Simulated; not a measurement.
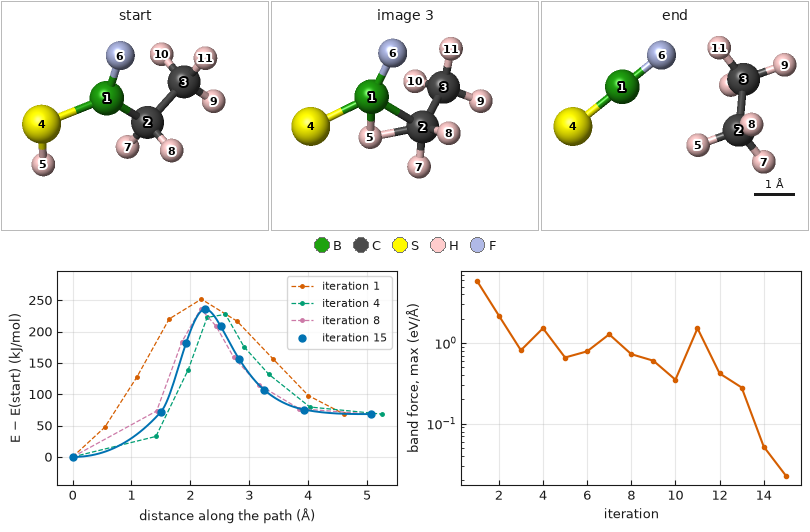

A nudged-elastic-band calculation for C2H6BFS. Images are numbered from 0 (start) to 8 (end). The plot follows the band through its iterations. The picture is a ball-and-stick view, seen from a free direction.

Theory: RKS B3LYP/def2-SVP. Run with 7 movable images; climbing image; force threshold 0.05 eV/Å; iteration limit 60; starting path through a guess of the saddle point.

> How did the profile develop, and is the result final?

The run is converged, with reservations. The band converged in 15 iterations. The largest component of the band force went from 5.9 to 0.023 eV/Å. The climbing image converged on the top of the path. Its curvatures weren't checked. The first iteration put the highest image at 251.7 kJ/mol. The highest point, image 3, lies 235.8 kJ/mol above the start and 167.4 kJ/mol above the end; the end is at +68.3 kJ/mol relative to the start.

Time and hardware: the B3LYP/def2-SVP path search behind this (11 atoms in its input) took 1.8 min (wall time) on 2 threads of AMD EPYC 9R45 (Zen 5), with a peak memory of 0.24 GiB. The host was shared, so the time is rough. The program was a development build.
